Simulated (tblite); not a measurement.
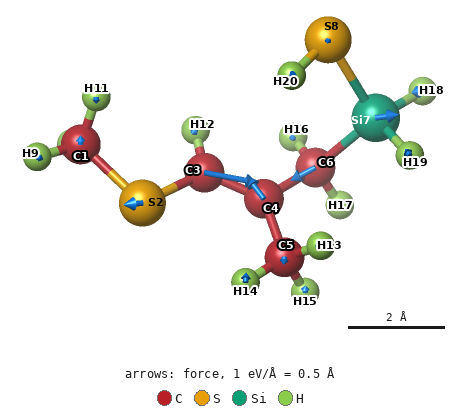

Starting geometry of C₅H₁₂S₂Si with the computed forces as blue arrows. Style: ball-and-stick. Shown face on.

These are results of GFN2-xTB geometry optimisation, gas phase (tblite), not measurements. 

### Is this structure relaxed? If not, where do the atoms go?

It isn't relaxed: the largest force vector, on a C atom, is 2.31 eV/Å. The final displacements have little in common with the starting forces (cosine between the two patterns 0.13). The atom that moves furthest after the best rigid fit is an H atom (0.65 Å). By element the largest moves are H 0.65 Å, S 0.39 Å, C 0.13 Å, Si 0.05 Å. Near-neighbour distances that change, for instance: C–Si 1.872 → 1.913 Å, C–S 1.725 → 1.764 Å, C–C 1.533 → 1.495 Å, H–Si 1.492 → 1.455 Å. Among the angles between lasting bonds that change: C–C–Si 116.5° → 111.9°, S–C–H 117.8° → 113.2°, C–C–H 113.8° → 110.5°. Among other motions, groups turn about S–Si by about 30°. After 103 geometry steps the energy has fallen by 4.40 kcal/mol. Cost: 3.2 s on 1 thread of Intel(R) Xeon(R) Processor @ 2.50GHz, on a shared host.
